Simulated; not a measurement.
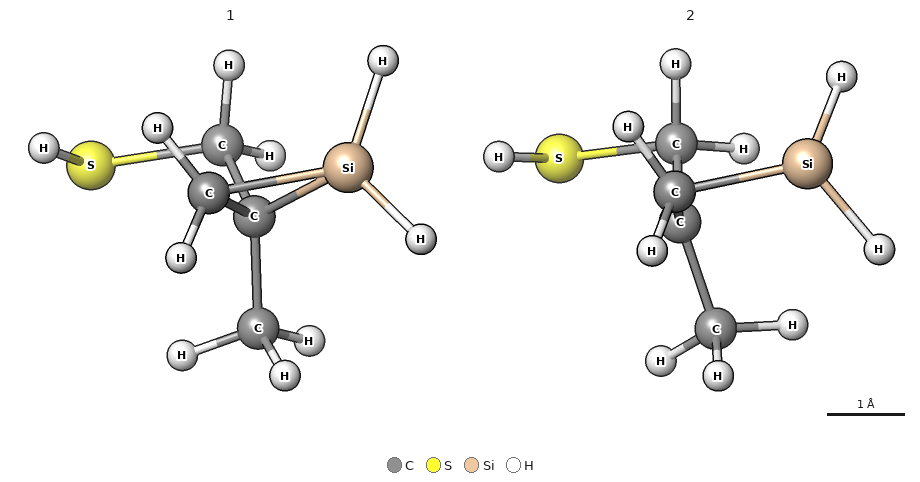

Two geometries of C4H10SSi, drawn at one scale. One is the start of a relaxation, the other its converged end. The picture is a ball-and-stick view, seen from a free direction.

Theory: RKS B3LYP-D4/6-31G*. (no spin polarisation; force threshold 0.02 eV/Å; at most 50 steps)

Which one is relaxed?

Structure 1 is the relaxed one. The run was meant to prepare an end point of a later path (hydrogen shift) calculation, from a guessed geometry; whether the relaxed structure still is that end point isn't judged here. An H atom moves most after the best rigid fit: 0.61 Å. By element the largest moves are H 0.61 Å, C 0.46 Å, S 0.31 Å, Si 0.18 Å. Near-neighbour distances that change, for instance: C–Si 2.296 → 1.886 Å, C–Si 1.787 → 1.869 Å, C–C 1.476 → 1.550 Å, C–H 1.130 → 1.089 Å. New bonds form, among them: C–Si (2.30 → 1.89 Å). Bond angles that change, for instance: C–C–Si 88.9° → 66.2°, H–C–H 103.6° → 112.4°, C–C–C 122.6° → 115.6°. Over 10 accepted moves (11 points after the start) the energy falls by 32.4 kcal/mol. Largest force component: 3.7 eV/Å at the start, 0.014 eV/Å at the end. The line search rejected the trial step at point 7 of the run, counted from 0.

Run time: the B3LYP-D4/6-31G* relaxation behind this (16 atoms in its input) took 24 s of wall time on 2 threads of AMD EPYC 9R45 (Zen 5), with a peak memory of 0.32 GiB. Launch command: `dft run input.yaml --threads 2 --pin off --max-ram 3072MiB --backend cpu --events-out ev --progress --plain --runs-dir out`. The host was shared with other jobs. The program was a development build.
